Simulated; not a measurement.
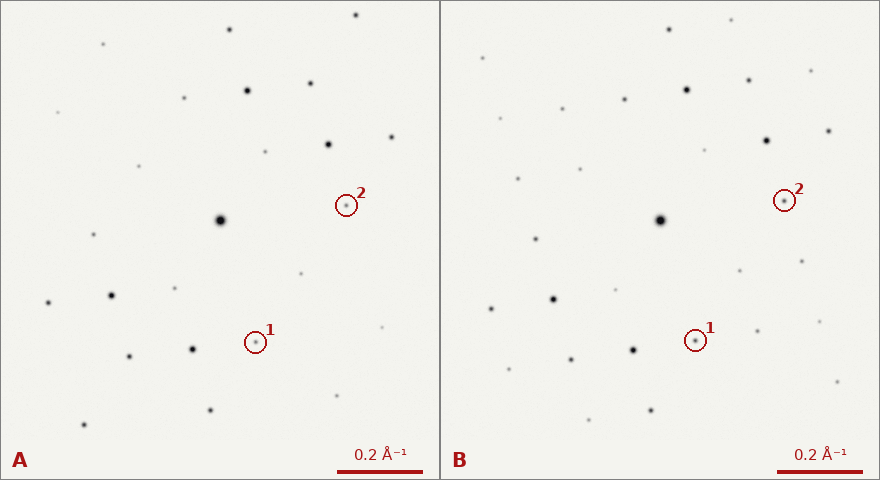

Kinematic electron diffraction patterns (120 kV, B = 0.5 Å², same scale) along [010] of the run's own cell, for the start and the end of one relaxation of ScTlTe3 with the program, DFT PBE, scalar-relativistic, plane waves, PAW. k mesh 6×6×6. The start is a generated model structure, and the relaxation ends in the nearest stationary point of its symmetry, not necessarily the ground state. Spot 1 is -2 0 0 and spot 2 is 0 0 2 in both.

Start structure:

```yaml
crystal:
  lattice:
    - [4.34716, 2.50984, 4.72500]
    - [-4.34716, 2.50984, 4.72500]
    - [0.00000, -5.01967, 4.72500]
  atoms:
    - { symbol: Sc, position: [0.75000, 0.75000, 0.75000] }
    - { symbol: Sc, position: [0.25000, 0.25000, 0.25000] }
    - { symbol: Tl, position: [0.50000, 0.50000, 0.50000] }
    - { symbol: Tl, position: [0.00000, 0.00000, 0.00000] }
    - { symbol: Te, position: [0.07945, 0.42055, 0.75000] }
    - { symbol: Te, position: [0.42055, 0.75000, 0.07945] }
    - { symbol: Te, position: [0.92055, 0.57945, 0.25000] }
    - { symbol: Te, position: [0.25000, 0.92055, 0.57945] }
    - { symbol: Te, position: [0.57945, 0.25000, 0.92055] }
    - { symbol: Te, position: [0.75000, 0.07945, 0.42055] }
```

**Which pattern belongs to the start structure, and which to the relaxed one?**

A is the start: its cell gives d(1) = 3.325 Å, d(2) = 3.325 Å and an angle of 80.2°. B is the relaxed structure, with d(1) = 3.364 Å (+1.2 %), d(2) = 3.364 Å (+1.2 %) and 82.4°.

**Name reflections whose intensity changes strongly on relaxation.**

1 0 -2 comes into sight; 0 0 2 goes from 5.7 to 14 % of the strongest spot.

**Summarise the relaxation behind the change.**

The volume changed by +1.4 % to 31.36 Å³ an atom; with the mean shift removed, the atoms moved by up to 0.14 Å relative to the cell (Te most); the space group stayed R-3c (No. 167); the free energy fell by 6.3 meV an atom. Relaxed cell: a = 6.868 Å, b = 6.868 Å, c = 6.868 Å, α = 81.19°, β = 81.19°, γ = 81.19°.

Timing: the PBE cell relaxation behind this (10 atoms in its input) took 8.7 min (wall time) on one thread of Arm Neoverse V1, with a peak memory of 0.97 GiB. Launch command: `dft run input.yaml --threads 1 --pin off --max-ram 2560MiB --backend cpu --events-out ev --progress --plain --runs-dir out`. The host was shared, so the time is rough. The program was a development build.
